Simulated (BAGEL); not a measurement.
# HF/3-21G (density fitting with qzvpp-jkfit) run of BClO (boron chloride oxide)

Aim: the vertical ionisation energy of BClO (boron chloride oxide) at HF/3-21G (density fitting with qzvpp-jkfit), from 2 runs. 

The results are computed with BAGEL 1.2.2.

10 further runs of the same task are left out: 8 that didn't finish, 2 set aside as unsound or not needed.

## (1) The system as given

BClO: 3 atoms, total charge 0, spin state singlet. SMILES: `O=BCl`. The shape is that of a GFN2-xTB optimisation.

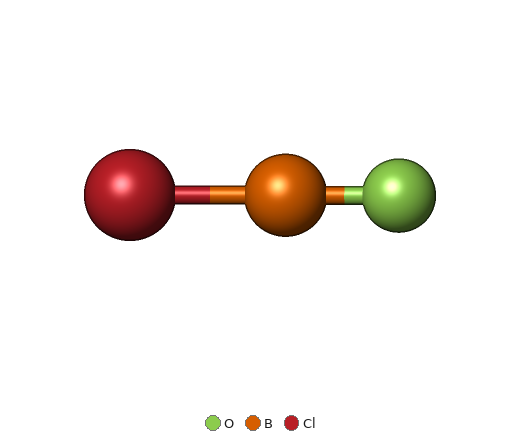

The structure, seen from a chosen angle (oxygen green, boron orange, chlorine red).

## (2) The energy at HF/3-21G (density fitting with qzvpp-jkfit)

job.json

```json
{ "bagel": [

{
  "title": "molecule",
  "basis": "3-21g",
  "df_basis": "qzvpp-jkfit",
  "angstrom": true,
  "geometry": [
    { "atom": "O", "xyz": [       1.019560,       0.606200,       0.626990 ] },
    { "atom": "B", "xyz": [       0.113080,       0.066620,       0.069470 ] },
    { "atom": "Cl", "xyz": [      -1.132640,      -0.672810,      -0.696460 ] }
  ]
},

{ "title": "hf" },

{ "title": "print", "file": "orbitals.molden", "orbitals": true }

]}
```

On the command line:

```
$ BAGEL_NUM_THREADS=1 BAGEL job.json > job.out
```

Log:

```text
* using 1 threads per process

  ===============================================================
  ===============================================================

  *** Geometry ***

  { "atom" : "O", "xyz" : [      1.926689,      1.145552,      1.184839 ] },
  { "atom" : "B", "xyz" : [      0.213690,      0.125894,      0.131279 ] },
  { "atom" : "Cl", "xyz" : [     -2.140379,     -1.271427,     -1.316119 ] },

  Number of auxiliary basis functions:      280

  Since a DF basis is specified, we compute 2- and 3-index integrals:
    o Being stored without compression. Storage requirement is 0.002 GB

  Number of basis functions:       31
  Number of electrons      :       30

    * METHOD: MOLECULE                             0.04

  *** RHF ***

  === Nuclear Repulsion ===
    70.6031021432

      * DIIS with orbital gradients will be used.

  === RHF iteration (3-21g) ===
      0       -556.17852703          0.04719544           0.01
      1       -556.21970872          0.04785004           0.01
      2       -556.35524754          0.00229300           0.01
      3       -556.35622164          0.00074678           0.01
      4       -556.35633083          0.00024297           0.01
      5       -556.35634429          0.00004846           0.01
      6       -556.35634475          0.00000690           0.01
      7       -556.35634476          0.00000236           0.01
      8       -556.35634476          0.00000103           0.01
      9       -556.35634476          0.00000014           0.01
     10       -556.35634476          0.00000002           0.01
     11       -556.35634476          0.00000001           0.01
    * SCF iteration converged.

    * Permanent dipole moment:
           (    0.556509,     0.331918,     0.342349) a.u.

    * METHOD: HF                                   0.11

    * METHOD: PRINT                                0.00

  ===============================================================
```

Run time: 0.32 s. Hardware: 1 thread of Arm Neoverse V2, shared host.

## (3) The doublet cation at the same level

input.json

```json
{ "bagel" : [

{
  "title" : "molecule",
  "basis" : "3-21g",
  "df_basis" : "qzvpp-jkfit",
  "angstrom" : true,
  "geometry" : [
    { "atom" : "O", "xyz" : [       1.019560,       0.606200,       0.626990 ] },
    { "atom" : "B", "xyz" : [       0.113080,       0.066620,       0.069470 ] },
    { "atom" : "Cl", "xyz" : [      -1.132640,      -0.672810,      -0.696460 ] }
  ]
},

{ "title" : "uhf", "charge" : 1, "nopen" : 1 },

{ "title" : "print", "file" : "orbitals.molden", "orbitals" : true }

]}
```

On the command line:

```
$ BAGEL_NUM_THREADS=1 BAGEL input.json > input.out
```

Log:

```text
* using 1 threads per process

  ===============================================================
  ===============================================================

  *** Geometry ***

  { "atom" : "O", "xyz" : [      1.926689,      1.145552,      1.184839 ] },
  { "atom" : "B", "xyz" : [      0.213690,      0.125894,      0.131279 ] },
  { "atom" : "Cl", "xyz" : [     -2.140379,     -1.271427,     -1.316119 ] },

  Number of auxiliary basis functions:      280

  Since a DF basis is specified, we compute 2- and 3-index integrals:
    o Being stored without compression. Storage requirement is 0.002 GB

  Number of basis functions:       31
  Number of electrons      :       30

    * METHOD: MOLECULE                             0.04

  *** Open-shell HF ***

  === Nuclear Repulsion ===
    70.6031021432

      * DIIS with orbital gradients will be used.

  === UHF iteration (3-21g) ===
      0       -555.65730180          0.09693033           0.01
      1       -555.64977772          0.11955552           0.01
      2       -555.65720888          0.12001056           0.01
      3       -555.89319160          0.00544973           0.01
      4       -555.90090464          0.00474206           0.01
      5       -555.90751153          0.00419660           0.01
      6       -555.91523688          0.00328678           0.01
      7       -555.92175680          0.00169365           0.01
      8       -555.92375996          0.00091832           0.01
      9       -555.92451705          0.00034752           0.01
     10       -555.92455469          0.00016494           0.01
     11       -555.92457941          0.00024698           0.01
     12       -555.92459655          0.00004938           0.01
     13       -555.92460545          0.00002116           0.01
     14       -555.92460659          0.00000449           0.01
     15       -555.92460663          0.00000165           0.01
     16       -555.92460664          0.00000122           0.01
     17       -555.92460664          0.00000099           0.01
     18       -555.92460664          0.00000070           0.01
     19       -555.92460664          0.00000025           0.01
     20       -555.92460664          0.00000014           0.01
     21       -555.92460664          0.00000004           0.01
     22       -555.92460664          0.00000002           0.01
     23       -555.92460664          0.00000002           0.01
     24       -555.92460664          0.00000001           0.01
     25       -555.92460664          0.00000001           0.01
    * SCF iteration converged.

    * S^2 (UHF) is 0.7700

    * Permanent dipole moment:
           (   -0.381514,    -0.225100,    -0.234420) a.u.

    * METHOD: UHF                                  0.33

    * METHOD: PRINT                                0.00

  ===============================================================
```

Run time: 0.54 s. Hardware: 1 thread of Arm Neoverse V2, shared host.

## (4) Summary of results

Level: HF/3-21G (density fitting with qzvpp-jkfit).

```
                                          quantity          value
                        singlet BClO: total energy  -556.35634 Eh
                       singlet BClO: dipole moment         1.86 D
                         singlet BClO: HOMO energy      -13.61 eV
                         singlet BClO: LUMO energy        4.69 eV
                       singlet BClO: HOMO–LUMO gap       18.30 eV
                      doublet cation: total energy  -555.92461 Eh
                              doublet cation: ⟨S²⟩          0.770
vertical ionisation energy (to the doublet cation)      11.748 eV
```

In words: The vertical ionisation energy comes to 11.75 eV (1134 kJ/mol). −ε(HOMO) before ionisation, 13.61 eV, is 1.86 eV above this ionisation energy.
